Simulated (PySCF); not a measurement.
Run report: C₃H₄F₃O₃S (charge −1), NMR shielding calculation

The run: NMR shielding calculation of C₃H₄F₃O₃S, charge −1, SMILES [CH2-]S(=O)(=O)COC(F)(F)F. Method and program: GIAO PBE0/6-311G** NMR shielding, non-relativistic, gas phase (PySCF 2.14.0).

The geometry comes from this level: GFN2-xTB. Figures and captions count atoms from 1; the log counts them from 0 in places.

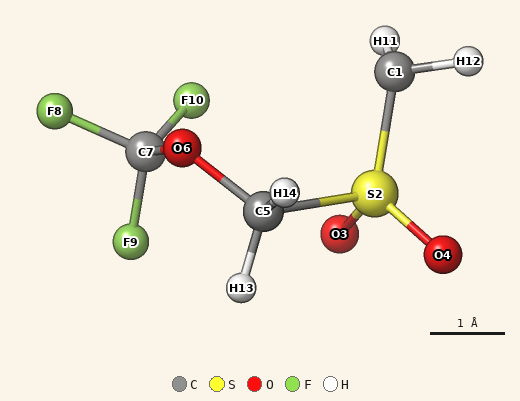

**Figure 1.** The structure (ball-and-stick view, seen at a tilt; atoms are numbered from 1 in the order of the input).

Input file:
```
{"job": {"kind": "nmr", "xc": "PBE0", "basis": "6-311G**", "pop": false}, "charge": -1, "multiplicity": 1}
C      1.997681     0.381620    -0.021268
S      0.976521    -0.955342    -0.194302
O      0.263327    -1.123590    -1.461131
O      1.433185    -2.186406     0.461265
C     -0.456450    -0.555929     0.983752
O     -1.040752     0.747812     0.802517
C     -1.536551     1.029945    -0.371036
F     -2.378044     2.091876    -0.216094
F     -2.302622     0.076182    -0.923662
F     -0.680877     1.434250    -1.312546
H      2.050394     0.896440    -0.971015
H      2.963646     0.013910     0.298877
H     -1.213775    -1.332703     0.866455
H     -0.054561    -0.543429     1.990972
```

The first line tells a small driver script what to run in PySCF; the rest is the geometry in Å.

Machine: 1 CPU thread, shared host.

Launch command:
```bash
OMP_NUM_THREADS=1 python <driver script> task.json out
```

The program's output:
```
coarse grid: 13880 points
cycle   1  E = -1039.0046656699  dE =  2.339e+00  |g| = 1.559e+00  |ddm| = 3.367e+00
cycle   2  E = -1038.2744654606  dE =  7.302e-01  |g| = 2.579e+00  |ddm| = 3.070e+00
cycle   3  E = -1039.4023695505  dE = -1.128e+00  |g| = 3.266e-01  |ddm| = 2.202e+00
cycle   4  E = -1039.4230422899  dE = -2.067e-02  |g| = 1.152e-01  |ddm| = 3.685e-01
cycle   5  E = -1039.4254745834  dE = -2.432e-03  |g| = 2.976e-02  |ddm| = 1.051e-01
cycle   6  E = -1039.4256738326  dE = -1.992e-04  |g| = 6.510e-03  |ddm| = 3.564e-02
cycle   7  E = -1039.4256817418  dE = -7.909e-06  |g| = 2.163e-03  |ddm| = 6.104e-03
final grid: 135296 points
cycle   8  E = -1039.4588953357  dE = -6.033e-05  |g| = 1.437e-02  |ddm| = 2.770e-02
cycle   9  E = -1039.4588405298  dE =  5.481e-05  |g| = 2.171e-02  |ddm| = 2.579e-02
cycle  10  E = -1039.4589302667  dE = -8.974e-05  |g| = 2.819e-03  |ddm| = 1.775e-02
cycle  11  E = -1039.4589316188  dE = -1.352e-06  |g| = 6.287e-04  |ddm| = 2.347e-03
cycle  12  E = -1039.4589316843  dE = -6.554e-08  |g| = 1.706e-04  |ddm| = 4.629e-04
cycle  13  E = -1039.4589316887  dE = -4.335e-09  |g| = 6.146e-05  |ddm| = 1.649e-04
cycle  14  E = -1039.4589316893  dE = -6.949e-10  |g| = 1.674e-05  |ddm| = 5.717e-05
```

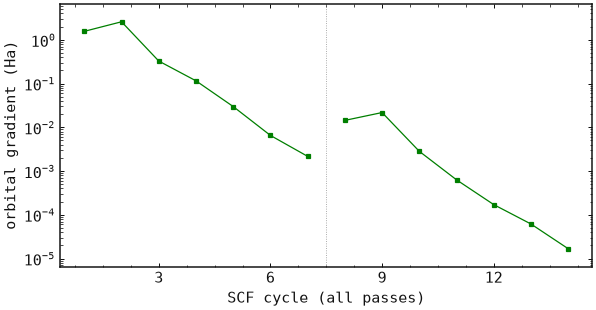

**Figure 2.** Convergence of the self-consistent field: orbital gradient against the SCF cycle. The dotted line marks the change from a coarse to the final integration grid. The first 7 cycles use a coarse grid, the final grid takes over at cycle 8, and the field converges after 14 cycles in all.

```
converged SCF energy = -1039.4589316893

GIAO shielding tensors (ppm)
atom      isotropic    diamagn.    paramagn.     s11        s22        s33       span
  0 C      160.499     257.470     -96.972    124.336    132.959    224.200     99.864
  1 S      136.730    1046.305    -909.575     51.417    133.251    225.522    174.105
  2 O       93.639     401.708    -308.068     35.272    106.425    139.220    103.948
  3 O      110.942     397.778    -286.836     70.966    101.839    160.020     89.054
  4 C       96.230     257.040    -160.810     77.942     84.441    126.306     48.364
  5 O      223.012     393.696    -170.683    191.478    221.826    255.733     64.254
  6 C       61.940     244.819    -182.879     50.912     57.280     77.626     26.714
  7 F      237.997     465.825    -227.828    157.131    184.666    372.194    215.063
  8 F      253.161     471.480    -218.319    168.995    238.024    352.464    183.469
  9 F      231.138     472.843    -241.705    155.945    199.352    338.117    182.172
 10 H       31.208      33.422      -2.215     26.987     30.036     36.600      9.612
 11 H       31.102      31.944      -0.841     27.135     28.548     37.624     10.489
 12 H       28.010      33.598      -5.588     24.234     28.754     31.042      6.808
 13 H       28.721      33.184      -4.463     24.900     28.805     32.457      7.557
```

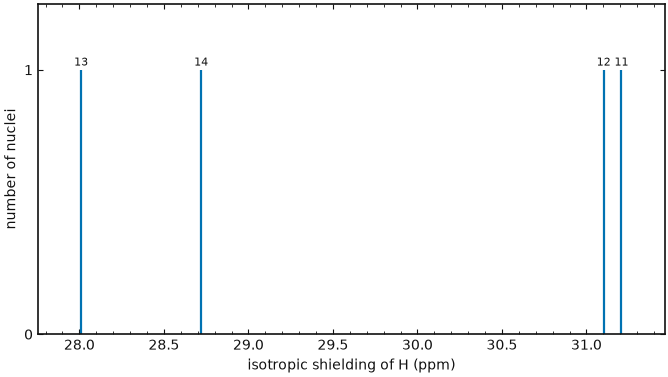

**Figure 3.** Isotropic shieldings of the hydrogen nuclei in this fixed geometry, labelled by atom number; shielding grows to the right, so chemical shift grows to the left. The least shielded is H13 (28.0 ppm), the most shielded H11 (31.2 ppm).

Results in brief:

- outcome: converged
- total energy: −1039.458932 hartree
- HOMO: −1.16 eV
- LUMO: 5.66 eV
- isotropic shielding, C: 61.9 to 160.5 ppm
- isotropic shielding, S: 136.7 ppm
- isotropic shielding, O: 93.6 to 223.0 ppm
- isotropic shielding, F: 231.1 to 253.2 ppm
- isotropic shielding, H: 28.0 to 31.2 ppm
- wall time: 26 s
- peak memory: 0.93 GiB

Hardware used: one thread of Arm Neoverse V2. The machine was shared with other jobs.
